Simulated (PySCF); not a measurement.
**C₆H₅ (SMILES [CH]=C1C=CC=C1) (doublet): density, localisation and related maps**

```yaml
atoms:
  - { symbol: C, position_ang: [2.1999, 0.1063, -0.1282] }
  - { symbol: C, position_ang: [0.8992, 0.0832, -0.0524] }
  - { symbol: C, position_ang: [-0.0136, 1.2283, 0.0342] }
  - { symbol: C, position_ang: [-1.2735, 0.7678, 0.0946] }
  - { symbol: C, position_ang: [-1.2518, -0.6824, 0.0516] }
  - { symbol: C, position_ang: [0.0159, -1.1107, -0.0351] }
  - { symbol: H, position_ang: [3.0166, -0.5740, -0.1958] }
  - { symbol: H, position_ang: [0.3269, 2.2458, 0.0420] }
  - { symbol: H, position_ang: [-2.1726, 1.3532, 0.1652] }
  - { symbol: H, position_ang: [-2.1323, -1.3002, 0.0841] }
  - { symbol: H, position_ang: [0.3908, -2.1145, -0.0863] }
```

Geometry: GFN2-xTB.

Theory: UKS B3LYP, pcH-1 on C H, non-relativistic, mean-field spin-orbit, GIAO (PySCF 2.14.0, density-fitted response routines).

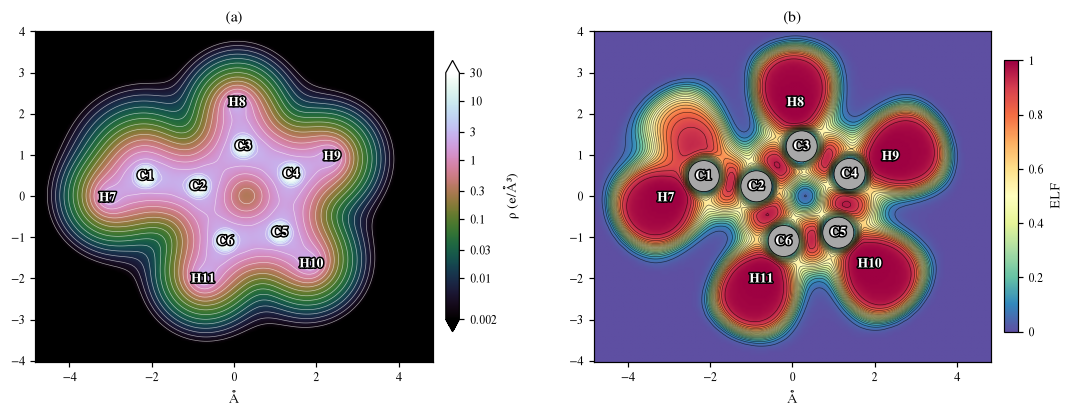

Figure 1. (a) electron density; (b) ELF on the molecular plane. Grey discs cover the atomic cores in the ELF map.

> Read the bonding off the picture.

The plane passes through C and H nuclei.
C–C (1.30 Å): ρ at the midpoint is about 2.4 e/Å³; the ELF peaks at about 0.95 between the atoms; a short, multiple covalent bond.
C–H (1.07 Å): ρ at the midpoint is about 2.1 e/Å³; the ELF climbs to about 1 towards the hydrogen, as it does in any bond to H (a covalent bond by its length).
C–C (1.45 Å): ρ at the midpoint is about 1.9 e/Å³; the ELF peaks at about 0.95 between the atoms (localised, covalent bonding).

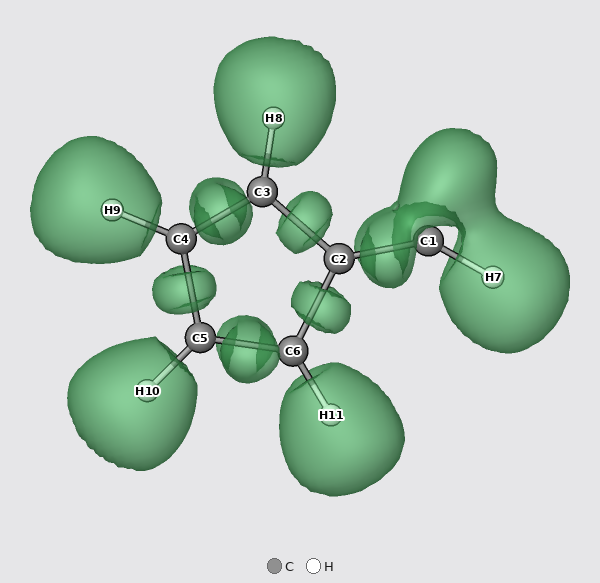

Figure 2. Isosurface of the ELF at 0.75 (green), seen across its widest extent. Only the valence region is drawn (cores and ρ < 0.01 e/Å³ removed).

> What do the ELF domains correspond to?

At this value the surface marks out five regions between bonded C–C atoms (shared pairs), four regions around hydrogen nuclei and one joined region spread over several atoms (C, H), in which their bonds and any lone pairs are merged.

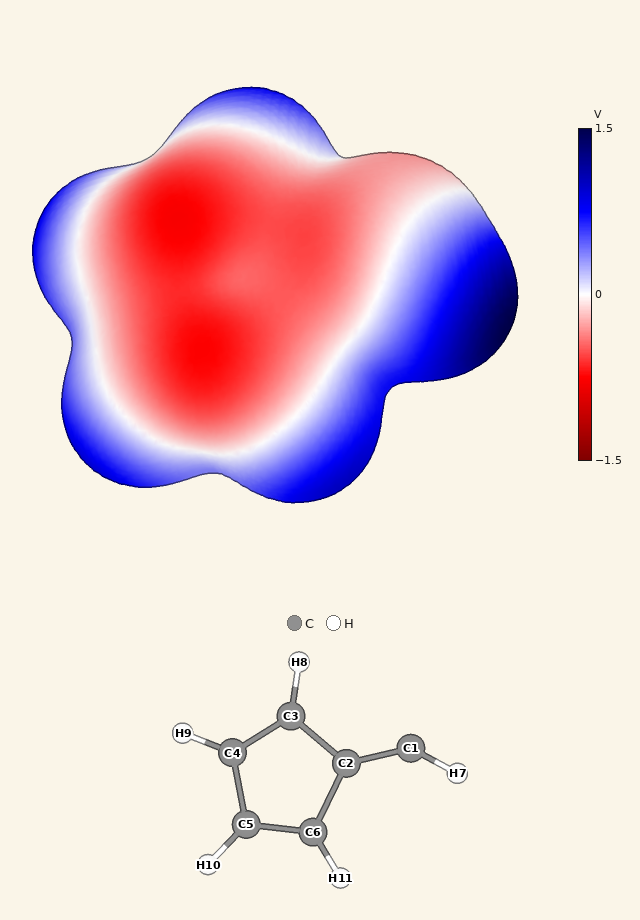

Figure 3. The molecular electrostatic potential painted on the density surface at 0.002 e/bohr³, seen at a tilt; red is negative and blue positive. The bare structure is drawn below in the same view.

> Describe the electrostatic potential map.

The most negative region (about −0.8 V) lies over the π face of C3, C4, C5 and C6, the most positive (about +1.5 V) over H7.

Timing: the PySCF run behind this (11 atoms in its input) took 31 s on one thread of Arm Neoverse V1, with a peak memory of 0.77 GiB. The host was shared with other jobs, which can slow a run.
